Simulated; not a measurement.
# Ge3S: from a guess to a relaxed structure

Aim: relax a trial structure of Ge3S and see where it ends.

Method: DFT PBE, scalar-relativistic, plane waves, PAW.

## (1) The starting structure

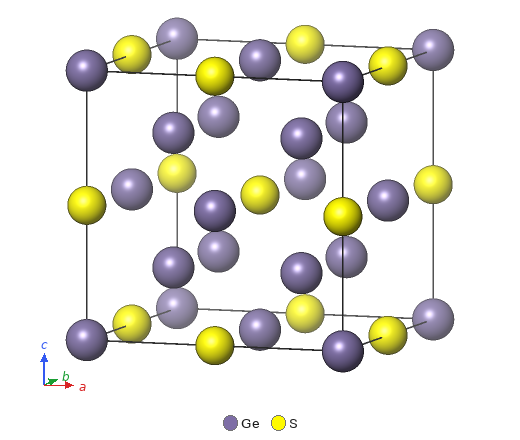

Start, viewed slightly off an axis; germanium purple, sulfur yellow. Atoms on the faces are drawn again on the opposite ones. The cell drawn here is the conventional one.

As a file:

```
CELL_PARAMETERS angstrom
0.00000 3.42572 3.42572
3.42572 0.00000 3.42572
3.42572 3.42572 0.00000
ATOMIC_POSITIONS crystal
Ge 0.00000 0.00000 0.00000
Ge 0.25000 0.25000 0.25000
Ge 0.75000 0.75000 0.75000
S 0.50000 0.50000 0.50000
```

Recipe of the guess: random cell by space group and Wyckoff sites (Fm-3m, No. 225). Lengths come from tabulated atomic sizes and are only a guess.

## (2) The guess as it stands, on a coarse mesh

input.yaml

```yaml
crystal:
  lattice:
    - [0.0, 3.4257181, 3.4257181]
    - [3.4257181, 0.0, 3.4257181]
    - [3.4257181, 3.4257181, 0.0]
  atoms:
    - { symbol: Ge, position: [0.0, 0.0, 0.0] }
    - { symbol: Ge, position: [0.25, 0.25, 0.25] }
    - { symbol: Ge, position: [0.75, 0.75, 0.75] }
    - { symbol: S, position: [0.5, 0.5, 0.5] }
basis:
  ecutwfc: 420
kpoints:
  mp_grid: { grid: [4, 4, 4] }
hamiltonian:
  xc: pbe
scf:
  occupations: { method: gaussian, width: 0.1 }
  lower_state_search: "off"
output:
  forces: true
  stress: true
  eigenvalues: true
```

Command:

```bash
$ dft run input.yaml --threads 1 --pin off --max-ram 2560MiB --backend cpu --events-out ev --progress --plain --runs-dir out
```

Standard output, cut to the lines that bear on the results:

```text
[...]
SCF converged after 6 iterations
Free energy (F): -13785.316385 eV
[...]
E sigma→0 (E₀):  -13785.303453 eV
Entropy (-TS):   -0.025863 eV (-6.466 meV/atom)
Fermi energy:    9.325507 eV
[...]
--- Forces (eV/Å), atoms counted from 1 ---
  atom   1  Ge    -0.00000000     0.00000000    -0.00000000
  atom   2  Ge    -0.00000000     0.00000000     0.00000000
  atom   3  Ge     0.00000000     0.00000000    -0.00000000
  atom   4  S      0.00000000    -0.00000000     0.00000000
[...]
--- Stress (GPa, compression-positive) ---
       -5.015263      -0.000000      -0.000000
       -0.000000      -5.015263      -0.000000
        0.000000      -0.000000      -5.015263
  P = ⅓ Tr σ = -5.0153 GPa (-50.153 kbar)
--- Band table (eV; the first three rows and the last of 8) ---
[...]
```

It took 2.7 s on 1 thread of Intel Xeon at 2.50GHz (Skylake/Cascade Lake), shared host; peak memory 0.35 GiB.

From the probe: pressure -5.0 GPa, largest force 0.00 eV/Å, gap on this mesh none (metal). A guess like this is first relaxed loosely on the coarse mesh.

## (3) Rough relaxation on the coarse mesh

Edit input.yaml of step 2 so:

```diff
@@ -23 +23,6 @@
   eigenvalues: true
+relax:
+  adjacent_minimum: "off"
+  f_tol: 0.04
+  max_steps: 70
+  cell: { stress_tol: 0.4 }
```

Command:

```bash
$ dft run input.yaml --threads 1 --pin off --max-ram 2560MiB --backend cpu --events-out ev --progress --plain --runs-dir out
```

Standard output:

```text
Warning: RAYON_NUM_THREADS=1 ignored (pool sized by the plan → 1); use --threads N
Engine: dft, x86_64-unknown-linux-gnu
Pseudopotentials: kind: paw
Pseudopotential: Ge, paw, valence charge 14, recommended cutoff 420 eV (normal), Ge.paw
Pseudopotential: S, paw, valence charge 6, recommended cutoff 420 eV (normal), S.paw
Functional definition: PBE
  parameter kappa = 0.804
  parameter beta = 0.06672455060314922
  exchange = pbe_x(kappa = kappa, mu = beta*pi^2/3)
  correlation = pbe_c(beta = beta)
Crystal: 4 atoms, lattice volume = 80.405 Å³
Basis set: ecut = 420 eV, 1591 PW (Γ), exchange–correlation on 72×72×72 points (8 copies of the dense FFT grid, shifted against one another)
Bands: 29, of which v1, the nominal top of the filled ones, is band 24 counted from 1 (23 counted from 0)
Symmetry: 48 space group operations
Space group: Fm-3m (ITA 225), of the structure as read, at distance tolerance 4.3e-5 Å
k-points: 8 of 64
Non-local potential: Ge, projectors of the file, l = 0: 2, l = 1: 2, l = 2: 3, l = 3: 1
Non-local potential: S, projectors of the file, l = 0: 2, l = 1: 2, l = 2: 2
PAW form: soft (Blöchl's): semilocal exchange-correlation on the pseudo side does not see the compensation charge
PAW one-centre angular grid: Ge, 590 points (default); XC on 64 Gauss nodes
PAW one-centre angular grid: S, 110 points (default); XC on 64 Gauss nodes
Initial density: superposition of atomic densities (neutral atoms: chi_scale 0, normalization atom), corrected by the library's trained network
Initial wavefunctions: pseudopotential atomic-orbital guess
Functional: x = pbe(κ = 0.804, μ = 0.2195149727645171), c = pbe(β = 0.06672455060314922)
SCF iter   1: F=—  HF=-13785.344859 eV  |F-HF|=—  |Δ(HF+E_count)|=         —  Δρ=7.27e-3  dr2=1.24e-1  ethr=1.77e-3  ⟨swp⟩=5.8  Hψ=889  notcnv=0
preconditioner: auto → none  [insulator: Δε(μ)=0.161 eV  Ē_g=19.914 eV  σ=0.100 eV  W_gap=0.55  n_scr=14 (ndim 8)  ℏωp=28.7 eV  f_vac=0.000  D(μ)=4.58/eV (n_scr^D=58)  ε∞_Penn≈3.1]
SCF iter   2: F=—  HF=-13785.318307 eV  |F-HF|=—  |Δ(HF+E_count)|=   2.66e-2  Δρ=2.31e-3  dr2=1.08e-2  ethr=2.59e-4  ⟨swp⟩=1.1  Hψ=297  notcnv=0  defer=1
SCF iter   3: F=—  HF=-13785.316395 eV  |F-HF|=—  |Δ(HF+E_count)|=   1.91e-3  Δρ=7.19e-4  dr2=2.24e-4  ethr=2.24e-5  ⟨swp⟩=2.9  Hψ=417  notcnv=0  defer=1
SCF iter   4: F=—  HF=-13785.316368 eV  |F-HF|=—  |Δ(HF+E_count)|=   2.64e-5  Δρ=2.28e-4  dr2=2.61e-5  ethr=4.66e-7  ⟨swp⟩=2.0  Hψ=407  notcnv=0  defer=1
SCF iter   5: F=—  HF=-13785.316384 eV  |F-HF|=—  |Δ(HF+E_count)|=   1.55e-5  Δρ=3.13e-5  dr2=3.61e-7  ethr=5.45e-8  ⟨swp⟩=2.0  Hψ=302  notcnv=0  defer=1
SCF iter   6: F=-13785.316385 eV  HF=-13785.316385 eV  |F-HF|=8.77e-9  |Δ(HF+E_count)|=   8.10e-7  Δρ=6.20e-6  dr2=1.29e-8  ethr=2.08e-10  ⟨swp⟩=5.8  Hψ=1004  notcnv=0
SCF 1 converged in 6 iterations: F = -13785.316385 eV  dr2 = 1.29e-8
relax step   1: F+E_penalty+E_count = -13785.31638471 eV  Δ(F+E_penalty+E_count) = +0.000e0 eV  max|allowed force component| = 9.252e-18 eV/Å  Δτ_max = 0.0000 Å  P = -5.015 GPa  Ω = 80.405 Å³  (6 SCF iters, dr2 threshold 1.00e-7 eV, accepted)
Crystal: 4 atoms, lattice volume = 71.308 Å³
Basis set: ecut = 420 eV, 1411 PW (Γ), exchange–correlation on 72×72×72 points (8 copies of the dense FFT grid, shifted against one another)
Initial density: handed on by an earlier stage of this run
Initial wavefunctions: those handed on with the density
iter 1 solved again at ethr=5.13e-5 eV; its pass at ethr=3.10e-3 eV (dr2=2.46e-2 eV) is discarded
SCF iter   1: F=—  HF=-13785.462077 eV  |F-HF|=—  |Δ(HF+E_count)|=         —  Δρ=4.03e-3  dr2=2.47e-2  ethr=5.13e-5  ⟨swp⟩=1.0  Hψ=1119  notcnv=0
preconditioner: auto → none  [insulator: Δε(μ)=0.236 eV  Ē_g=20.296 eV  σ=0.100 eV  W_gap=0.51  n_scr=14 (ndim 8)  ℏωp=30.5 eV  f_vac=0.000  D(μ)=2.95/eV (n_scr^D=26)  ε∞_Penn≈3.3]
SCF iter   2: F=—  HF=-13785.457980 eV  |F-HF|=—  |Δ(HF+E_count)|=   4.10e-3  Δρ=1.69e-3  dr2=3.38e-3  ethr=5.13e-5  ⟨swp⟩=1.6  Hψ=245  notcnv=0
SCF iter   3: F=—  HF=-13785.457552 eV  |F-HF|=—  |Δ(HF+E_count)|=   4.28e-4  Δρ=3.32e-4  dr2=6.81e-5  ethr=7.04e-6  ⟨swp⟩=1.9  Hψ=265  notcnv=0
SCF iter   4: F=—  HF=-13785.457550 eV  |F-HF|=—  |Δ(HF+E_count)|=   2.14e-6  Δρ=9.27e-5  dr2=3.96e-6  ethr=1.42e-7  ⟨swp⟩=2.0  Hψ=424  notcnv=0
iter 5 did not close the SCF: its close was put off for the readings that it lacked (scf_convergence_deferred on its scf_iter line)
SCF iter   5: F=-13785.457549 eV  HF=-13785.457549 eV  |F-HF|=9.58e-8  |Δ(HF+E_count)|=   4.75e-7  Δρ=1.64e-5  dr2=8.18e-8  ethr=8.24e-9  ⟨swp⟩=2.0  Hψ=428  notcnv=0
SCF iter   6: F=-13785.457549 eV  HF=-13785.457549 eV  |F-HF|=3.27e-9  |Δ(HF+E_count)|=   1.20e-7  Δρ=1.93e-6  dr2=4.07e-9  ethr=1.70e-10  ⟨swp⟩=1.8  Hψ=610  notcnv=0
SCF 2 converged in 6 iterations: F = -13785.457549 eV  dr2 = 4.07e-9
relax step   2: F+E_penalty+E_count = -13785.45754924 eV  Δ(F+E_penalty+E_count) = -1.412e-1 eV  max|allowed force component| = 2.776e-17 eV/Å  Δτ_max = 0.0000 Å  P = +1.253 GPa  Ω = 71.308 Å³  energy of the carried Pulay correction = +1.461e-3 eV  (6 SCF iters, dr2 threshold 4.00e-7 eV, accepted)
Crystal: 4 atoms, lattice volume = 72.957 Å³
iter 1 solved again at ethr=1.28e-6 eV; its pass at ethr=3.10e-3 eV (dr2=6.15e-4 eV) is discarded
SCF iter   1: F=—  HF=-13785.461636 eV  |F-HF|=—  |Δ(HF+E_count)|=         —  Δρ=6.34e-4  dr2=6.02e-4  ethr=1.28e-6  ⟨swp⟩=1.9  Hψ=1101  notcnv=0
preconditioner: auto → none  [insulator: Δε(μ)=0.247 eV  Ē_g=20.270 eV  σ=0.100 eV  W_gap=0.50  n_scr=14 (ndim 8)  ℏωp=30.1 eV  f_vac=0.000  D(μ)=2.88/eV (n_scr^D=14)  ε∞_Penn≈3.2]
SCF iter   2: F=—  HF=-13785.461530 eV  |F-HF|=—  |Δ(HF+E_count)|=   1.06e-4  Δρ=2.58e-4  dr2=5.86e-5  ethr=1.25e-6  ⟨swp⟩=1.9  Hψ=266  notcnv=0
SCF iter   3: F=—  HF=-13785.461544 eV  |F-HF|=—  |Δ(HF+E_count)|=   1.43e-5  Δρ=6.76e-5  dr2=1.79e-6  ethr=1.22e-7  ⟨swp⟩=2.5  Hψ=329  notcnv=0
iter 4 did not close the SCF: its close was put off for the readings that it lacked (scf_convergence_deferred on its scf_iter line)
SCF iter   4: F=-13785.461544 eV  HF=-13785.461544 eV  |F-HF|=1.39e-7  |Δ(HF+E_count)|=   4.50e-7  Δρ=1.72e-5  dr2=1.36e-7  ethr=3.74e-9  ⟨swp⟩=2.0  Hψ=426  notcnv=0
iter 5 did not close the SCF: its close was put off for the readings that it lacked (scf_convergence_deferred on its scf_iter line)
SCF iter   5: F=-13785.461544 eV  HF=-13785.461544 eV  |F-HF|=1.20e-10  |Δ(HF+E_count)|=   1.54e-8  Δρ=2.31e-6  dr2=2.47e-9  ethr=2.84e-10  ⟨swp⟩=2.0  Hψ=427  notcnv=0
SCF iter   6: F=-13785.461544 eV  HF=-13785.461544 eV  |F-HF|=1.31e-10  |Δ(HF+E_count)|=  6.08e-10  Δρ=2.82e-7  dr2=4.43e-11  ethr=5.14e-12  ⟨swp⟩=1.0  Hψ=656  notcnv=0
SCF 3 converged in 6 iterations: F = -13785.461544 eV  dr2 = 4.43e-11
relax step   3: F+E_penalty+E_count = -13785.46154423 eV  Δ(F+E_penalty+E_count) = -3.995e-3 eV  max|allowed force component| = 7.633e-17 eV/Å  Δτ_max = 0.0000 Å  P = -0.387 GPa  Ω = 72.957 Å³  energy of the carried Pulay correction = +1.183e-3 eV  (6 SCF iters, dr2 threshold 4.00e-7 eV, accepted)
Basis set: ecut = 420 eV, 1411 PW (Γ), exchange–correlation on 64×64×64 points (8 copies of the dense FFT grid, shifted against one another)
Initial wavefunctions: pseudopotential atomic-orbital guess (no wavefunctions were taken with the density)
iter 1 solved again at ethr=1.44e-8 eV; its pass at ethr=3.10e-3 eV (dr2=6.92e-6 eV) is discarded
SCF iter   1: F=—  HF=-13785.460320 eV  |F-HF|=—  |Δ(HF+E_count)|=         —  Δρ=4.75e-5  dr2=4.30e-7  ethr=1.44e-8  ⟨swp⟩=3.1  Hψ=1464  notcnv=0
preconditioner: auto → none  [insulator: Δε(μ)=0.245 eV  Ē_g=20.271 eV  σ=0.100 eV  W_gap=0.50  n_scr=14 (ndim 8)  ℏωp=30.1 eV  f_vac=0.000  D(μ)=2.89/eV (n_scr^D=14)  ε∞_Penn≈3.2]
SCF iter   2: F=—  HF=-13785.460305 eV  |F-HF|=—  |Δ(HF+E_count)|=   1.42e-5  Δρ=4.69e-5  dr2=7.05e-7  ethr=8.96e-10  ⟨swp⟩=2.0  Hψ=427  notcnv=0
SCF iter   3: F=—  HF=-13785.460306 eV  |F-HF|=—  |Δ(HF+E_count)|=   3.30e-7  Δρ=1.02e-5  dr2=2.47e-8  ethr=8.96e-10  ⟨swp⟩=2.0  Hψ=424  notcnv=0
iter 4 did not close the SCF: its close was put off for the readings that it lacked (scf_convergence_deferred on its scf_iter line)
SCF iter   4: F=-13785.460306 eV  HF=-13785.460306 eV  |F-HF|=1.98e-10  |Δ(HF+E_count)|=   2.59e-8  Δρ=2.00e-6  dr2=1.63e-9  ethr=5.14e-11  ⟨swp⟩=2.0  Hψ=427  notcnv=0
iter 5 did not close the SCF: its close was put off for the readings that it lacked (scf_convergence_deferred on its scf_iter line)
SCF iter   5: F=-13785.460306 eV  HF=-13785.460306 eV  |F-HF|=7.28e-12  |Δ(HF+E_count)|=  1.18e-10  Δρ=9.26e-8  dr2=6.67e-12  ethr=3.40e-12  ⟨swp⟩=2.4  Hψ=288  notcnv=0
SCF iter   6: F=-13785.460306 eV  HF=-13785.460306 eV  |F-HF|=0.00e0  |Δ(HF+E_count)|=  3.64e-12  Δρ=4.05e-8  dr2=1.24e-12  ethr=1.00e-12  ⟨swp⟩=2.0  Hψ=546  notcnv=0
SCF 4 converged in 6 iterations: F = -13785.460306 eV  dr2 = 1.24e-12
relax step   4: F+E_penalty+E_count = -13785.46030581 eV  Δ(F+E_penalty+E_count) = +1.238e-3 eV  max|allowed force component| = 7.633e-17 eV/Å  Δτ_max = 0.0000 Å  P = -0.383 GPa  Ω = 72.957 Å³  stress off target by 3.83e-1 GPa  SCF on the basis re-selected at this cell (its energy is not comparable with the rows above)  (6 SCF iters)
basis re-selected at this cell: Δ(F+E_penalty+E_count) = +1.238e-3 eV, ΔP = +0.004 GPa vs the last step (what re-selecting the basis moved, of the pressure what is left beyond the Pulay correction that the steps carried, after the strain that the cell walked since its last selection, with what the two solves' SCF thresholds leave and, on support functions, any second-order correction that the steps lacked; it is no measure of the basis error at this ecutwfc). The dense FFT grid was sized anew with the basis: this SCF ran on 32×32×32 points, the steps before it on 36×36×36, so part of this shift can come from that change (see relax.cell in the input reference). This SCF's stress stands 3.83e-1 GPa from its target on what of the cell is left free (relax.cell.stress_tol is 4.00e-1 GPa) and its largest allowed force component is 7.63e-17 eV/Å (relax.f_tol is 4.00e-2 eV/Å): within both
SCF converged after 6 iterations
Free energy (F): -13785.460306 eV
Harris-Foulkes:  -13785.460306 eV  (|F-HF|=0.00e0)
Internal energy: -13785.445878 eV  (E = F + TS)
E sigma→0 (E₀):  -13785.453092 eV
Entropy (-TS):   -0.014428 eV (-3.607 meV/atom)
Fermi energy:    10.633984 eV
--- Per-component energies (eV) ---
  E_band       = -340.770630
  E_kinetic    = 435.417207
  E_local      = -6713.411615  (includes V_loc(G=0)·N_el)
  E_nonlocal   = 1273.773089
  E_hartree    = 2933.189436
  E_xc         = -322.893644
  E_vxc        = -279.752246  (∫ρ·V_xc dr)
  E_paw        = -6648.755765  (= ΣΔE_a)
  E_vpaw       = -923.176623  (= ΣTr[D̂ρ^β])
  E_aug_tail   = 0.000678  (compensation charges beyond the density's cutoff)
  E_ewald      = -4742.765264
  E_smearing   = -0.014428  (= −TS)
  E_closure    = 0.000000  (closes the sum)
  Σ components = -13785.460306   (vs F -13785.460306, Δ=0.00e0)
--- Forces (eV/Å), atoms counted from 1 ---
  atom   1  Ge    -0.00000000     0.00000000     0.00000000
  atom   2  Ge    -0.00000000    -0.00000000    -0.00000000
  atom   3  Ge     0.00000000     0.00000000     0.00000000
  atom   4  S     -0.00000000    -0.00000000     0.00000000
  max |Σ_I F_I| component: 2.78e-17 eV/Å
--- Stress (GPa, compression-positive) ---
       -0.383355      -0.000000      -0.000000
       -0.000000      -0.383355      -0.000000
       -0.000000      -0.000000      -0.383355
  P = ⅓ Tr σ = -0.3834 GPa (-3.834 kbar)
--- Band table (eV; the first three rows and the last of 8) ---
  k-point 0: bands = ["-14.3698", "-14.3698", "-14.3514", "-14.3514", "-14.3514", "-14.3403", "-14.3403", "-14.3403", "-14.3088", "-14.3088", "-14.1491", "-14.1491", "-14.1491", "-14.1449", "-14.1449", "-3.9334", "1.3294", "4.9812", "7.0604", "7.0604", "7.0604", "7.3543", "8.7669", "8.7669", "8.7669", "9.7964", "9.7964", "9.7964", "14.9045"]
  k-point 1: bands = ["-14.3598", "-14.3598", "-14.3570", "-14.3539", "-14.3539", "-14.3395", "-14.3395", "-14.3323", "-14.3171", "-14.3171", "-14.1522", "-14.1484", "-14.1484", "-14.1445", "-14.1445", "-3.4704", "0.7503", "3.5752", "5.6916", "6.6136", "6.6136", "7.4586", "8.4794", "8.4794", "10.6344", "10.6344", "11.4400", "13.5331", "15.2403"]
  k-point 2: bands = ["-14.3564", "-14.3564", "-14.3486", "-14.3397", "-14.3391", "-14.3391", "-14.3388", "-14.3388", "-14.3356", "-14.3356", "-14.1538", "-14.1506", "-14.1506", "-14.1415", "-14.1415", "-2.7341", "-0.2478", "2.7219", "4.8522", "6.4381", "6.4381", "7.7871", "7.7871", "9.6475", "11.1233", "12.9396", "12.9396", "14.4167", "14.4167"]
  k-point 7: bands = ["-14.3553", "-14.3553", "-14.3532", "-14.3503", "-14.3480", "-14.3455", "-14.3455", "-14.3313", "-14.3216", "-14.3216", "-14.1511", "-14.1498", "-14.1489", "-14.1489", "-14.1385", "-2.3556", "1.3549", "1.3549", "1.4143", "7.0708", "7.3877", "7.8307", "7.8307", "11.5796", "11.5796", "14.1291", "14.3120", "14.3259", "15.1401"]
--- Relaxed structure (3 steps of the walk, 3 accepted, 1 SCFs on fresh bases) ---
  F+E_penalty+E_count = -13785.46030581 eV   max|allowed force component| = 7.633e-17 eV/Å   (the final SCF, on the basis selected at the relaxed cell)
  cell:  # Å, volume = 72.9571 Å³
    - [-2.5476860164477946e-34, 3.316494356080875, 3.316494356080875]
    - [3.316494356080875, -1.5286116098686778e-34, 3.316494356080875]
    - [3.316494356080875, 3.316494356080875, -1.1719355675659856e-33]
  atoms:
    - { symbol: Ge, position: [1.884605869898116e-33, -2.3163559347906814e-33, -1.586816913644648e-33] }
    - { symbol: Ge, position: [0.25, 0.25, 0.25] }
    - { symbol: Ge, position: [0.7499999999999999, 0.7499999999999999, 0.7499999999999999] }
    - { symbol: S, position: [0.5, 0.5, 0.5] }
```

Run time: 11 s. Hardware: 1 thread of Intel Xeon at 2.50GHz (Skylake/Cascade Lake), shared host; peak memory 0.37 GiB.

Step by step:

| step | energy from step 1 (eV/cell) | largest force component (eV/Å) | pressure (GPa) | volume (Å³) |
| --- | --- | --- | --- | --- |
| 1 | 0.0000 | 0.0000 | -5.02 | 80.41 |
| 2 | -0.1412 | 0.0000 | 1.25 | 71.31 |
| 3 | -0.1452 | 0.0000 | -0.39 | 72.96 |
| 4 | -0.1439 | 0.0000 | -0.38 | 72.96 |

Step 1 is the start. Step 4 repeats the geometry before it on a plane-wave basis chosen anew for that cell, so its energy need not be comparable with the rows above.

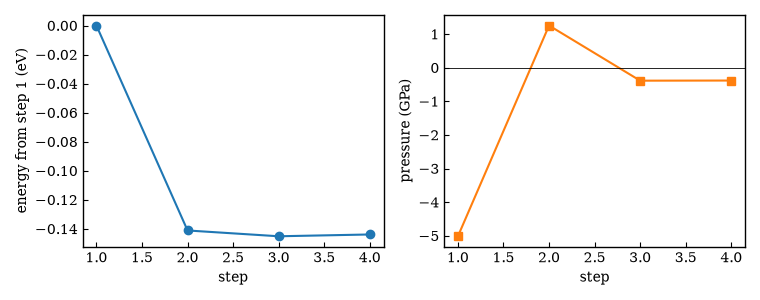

Energy and pressure along the relaxation.

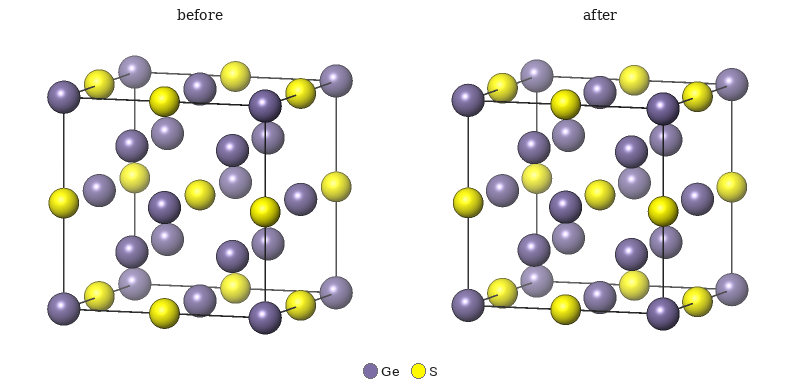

Before and after, at one scale.

Lengths and angles in the start's conventional setting:

|  | before | after | change |
| --- | --- | --- | --- |
| a (Å) | 6.851 | 6.633 | -3.2 % |
| b (Å) | 6.851 | 6.633 | -3.2 % |
| c (Å) | 6.851 | 6.633 | -3.2 % |
| volume (Å³/atom) | 20.10 | 18.24 | -9.3 % |
| shortest distance (Å) | 2.967 | 2.872 | -3.2 % |
| space group (0.01 Å) | Fm-3m | Fm-3m | same |

Forces and stress were held to the start's 48 operations: a distortion of lower symmetry was not tested.

(Part 1 of 2 ends here.)
